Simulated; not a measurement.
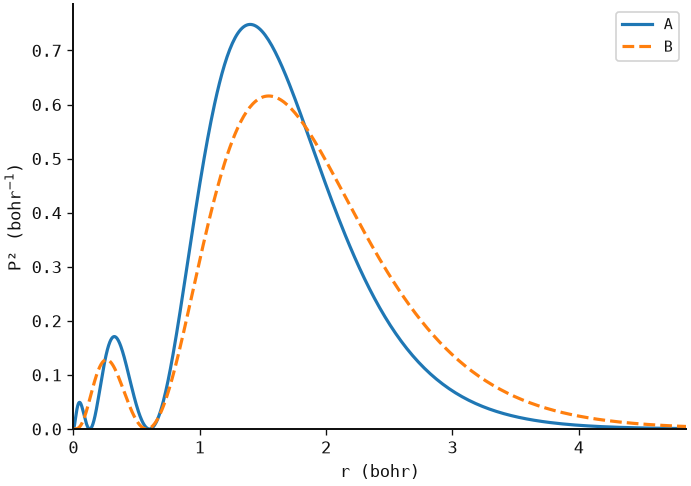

S⁺ (Z = 16, 15 electrons); electrons: [Ne] 3s2 3p3 (high spin). All numbers are computed, not measured: non-relativistic Kohn-Sham, r2SCAN, spin-polarised, spherical densities, point nucleus (the in-house radial solver).

The plot shows the radial probability densities P² of 3p up and 3s up.

Q: Which curve belongs to which orbital?

Answer: A is 3s up; B is 3p up. 3s up: outer maximum at 1.40 bohr, ⟨r⟩ = 1.64 bohr, 2 nodes, eigenvalue −29.9 eV; 3p up: outer maximum at 1.55 bohr, ⟨r⟩ = 1.87 bohr, 1 node, eigenvalue −18.5 eV.

Cost: the run behind this needed 0.22 s of wall time on one thread (processor not recorded).
